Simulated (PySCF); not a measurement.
**C2H7GeNSi: excited-state calculation**

The run: excited-state calculation of C2H7GeNSi. Method and program: TDDFT PBE0/def2-SVPD, vertical, gas phase, core orbitals frozen in the response (PySCF 2.14.0).

The geometry comes from this level: GFN2-xTB.

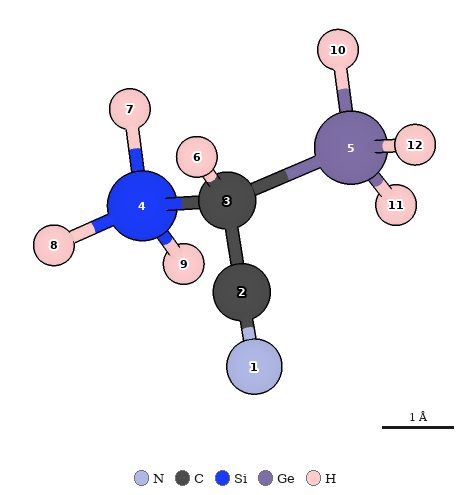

**Figure 1.** The structure as given in the input (ball-and-stick view, seen at a tilt; atoms are numbered from 1 in the order of the input). Sticks mark near contacts.

Key numbers:

| quantity | value |
| --- | --- |
| outcome | converged |
| total energy | −2500.646604 hartree |
| HOMO | −8.55 eV |
| LUMO | −0.28 eV |
| dipole moment | 4.04 D |
| mean polarisability | 84.02 a.u. |
| lowest singlet excitation | 7.04 eV |
| hardware | 1 CPU thread, shared host |
| wall time | 36 s |
| peak memory | 0.69 GiB |

Remarks:

Spin–orbit coupling is left out, which matters for the heavy atoms.

Input file:
```
{"job": {"kind": "uv", "xc": "PBE0", "basis": "def2-SVPD", "nstates": 6, "ntriplets": 2}, "charge": 0, "multiplicity": 1}
N      0.025070     2.792816    -0.470561
C      0.028961     1.737287    -0.024113
C      0.033883     0.413004     0.492556
Si     1.631110    -0.496751    -0.058867
Ge    -1.610504    -0.506177    -0.137793
H      0.008653     0.465563     1.584388
H      1.569899    -1.835708     0.532570
H      2.775604     0.254317     0.455460
H      1.654592    -0.567234    -1.518594
H     -1.653192    -1.889819     0.433674
H     -1.630623    -0.600728    -1.627998
H     -2.832254     0.232743     0.313252
```

The first line tells a small driver script what to run in PySCF; the rest is the geometry in Å.

Command:
```bash
OMP_NUM_THREADS=1 python <driver script> task.json out
```

Log:
```
coarse grid: 46616 points
cycle   1  E = -2500.5901648898  dE = -2.514e-01  |g| = 5.395e-01  |ddm| = 4.097e+00
cycle   2  E = -2500.4525180640  dE =  1.376e-01  |g| = 9.565e-01  |ddm| = 1.715e+00
cycle   3  E = -2500.6382523481  dE = -1.857e-01  |g| = 2.049e-01  |ddm| = 1.309e+00
cycle   4  E = -2500.6463991248  dE = -8.147e-03  |g| = 3.194e-02  |ddm| = 2.175e-01
cycle   5  E = -2500.6466036749  dE = -2.046e-04  |g| = 6.442e-03  |ddm| = 5.687e-02
cycle   6  E = -2500.6466148627  dE = -1.119e-05  |g| = 1.802e-03  |ddm| = 1.117e-02
cycle   7  E = -2500.6466156290  dE = -7.663e-07  |g| = 3.257e-04  |ddm| = 3.331e-03
final grid: 95976 points
cycle   8  E = -2500.6466039260  dE = -3.825e-08  |g| = 4.401e-04  |ddm| = 6.336e-03
cycle   9  E = -2500.6466038162  dE =  1.098e-07  |g| = 8.477e-04  |ddm| = 1.464e-03
cycle  10  E = -2500.6466039646  dE = -1.485e-07  |g| = 1.413e-04  |ddm| = 9.352e-04
cycle  11  E = -2500.6466039692  dE = -4.587e-09  |g| = 1.345e-05  |ddm| = 1.666e-04
cycle  12  E = -2500.6466039692  dE = -3.547e-11  |g| = 3.226e-06  |ddm| = 2.970e-05
```

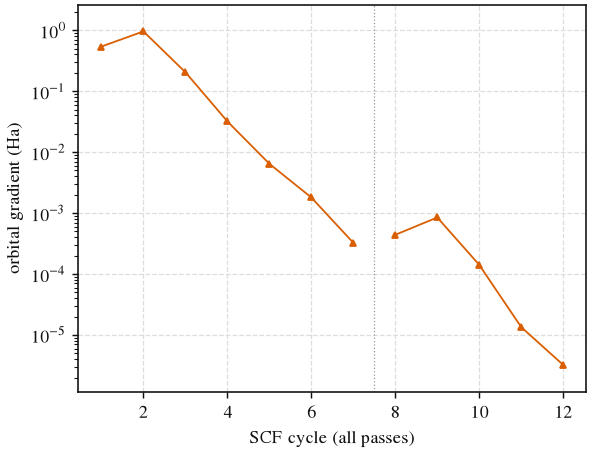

**Figure 2.** Convergence of the self-consistent field: orbital gradient against the SCF cycle. The dotted line marks the change from a coarse to the final integration grid. The first 7 cycles use a coarse grid, the final grid takes over at cycle 8, and the field converges after 12 cycles in all.

```
converged SCF energy = -2500.6466039692

Static polarisability (au): isotropic 84.021, principal 69.457 89.169 93.439

Singlet excitations
state   eV       nm        f      main configurations
  1   7.0382    176.2   0.02307   H->L+2 0.38, H->L+1 0.34, H->L 0.12
  2   7.1347    173.8   0.02223   H->L 0.85
  3   7.4337    166.8   0.02581   H->L+2 0.21, H->L+1 0.18, H-1->L+1 0.17
  4   7.6289    162.5   0.02114   H-1->L 0.38, H-1->L+2 0.18, H-1->L+3 0.17
  5   7.7225    160.5   0.00001   H-1->L 0.54, H-1->L+1 0.14, H-1->L+3 0.12
  6   7.7879    159.2   0.15347   H->L+3 0.41, H->L+1 0.24, H->L+2 0.18

Triplet excitations (Tamm-Dancoff, eV): 6.1289 6.5269
```

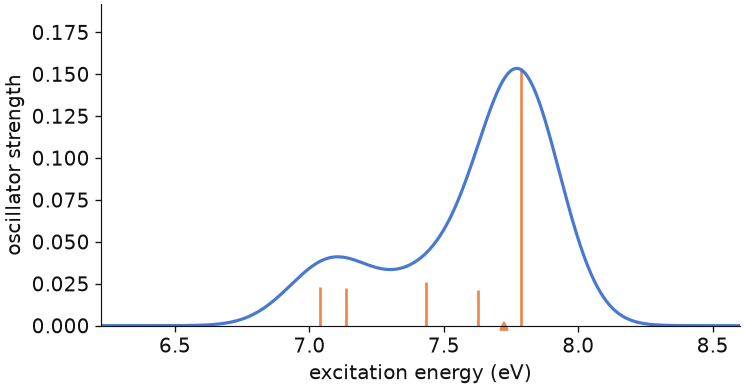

**Figure 3.** Computed excitations as sticks (degenerate states added up, dark ones marked on the axis), with a Gaussian envelope of 0.35 eV full width at half maximum, scaled to the tallest. Of the 6 states the lowest lies at 7.04 eV (f = 0.023); the strongest line is at 7.79 eV, or 159 nm (f = 0.153).

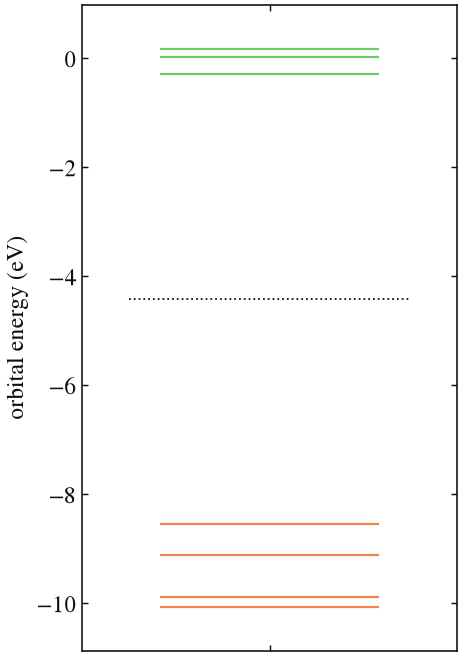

**Figure 4.** Orbital energies near the frontier; the dotted line parts filled from empty levels, and levels within 0.02 eV of each other stand side by side. Highest filled −8.55 eV, lowest empty −0.28 eV, 8.27 eV apart.

Hardware used: one thread of Arm Neoverse N1. The machine was shared with other jobs.
